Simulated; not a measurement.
System: the americium ion Am⁷⁸⁺, configuration [Ne] 3s2 3p5 (high spin). Computed with the in-house radial solver: scalar-relativistic Kohn-Sham, r2SCAN, spin-polarised, spherical densities, finite nucleus.

Wanted: the radial spin density.

The curve integrates to 1 unpaired electron, held by 3p (+1). Its largest value, 9.15 electrons/bohr, lies near r = 0.13 bohr. Regions of the opposite sign are negligible.

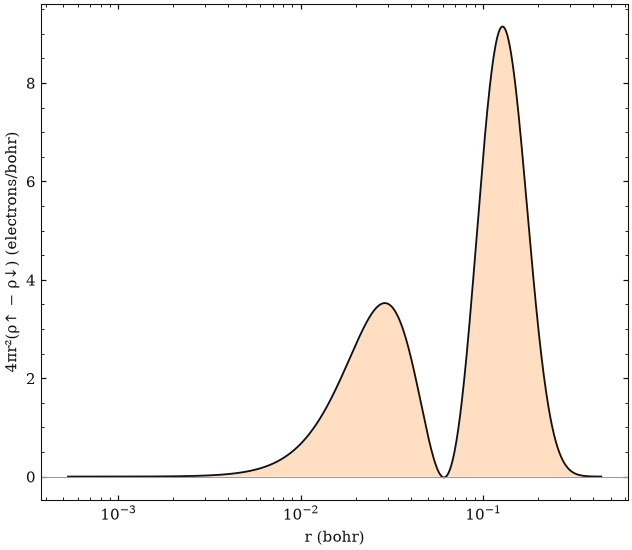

Time and hardware: the run behind this took 0.08 s (wall time) on one thread (processor not recorded).
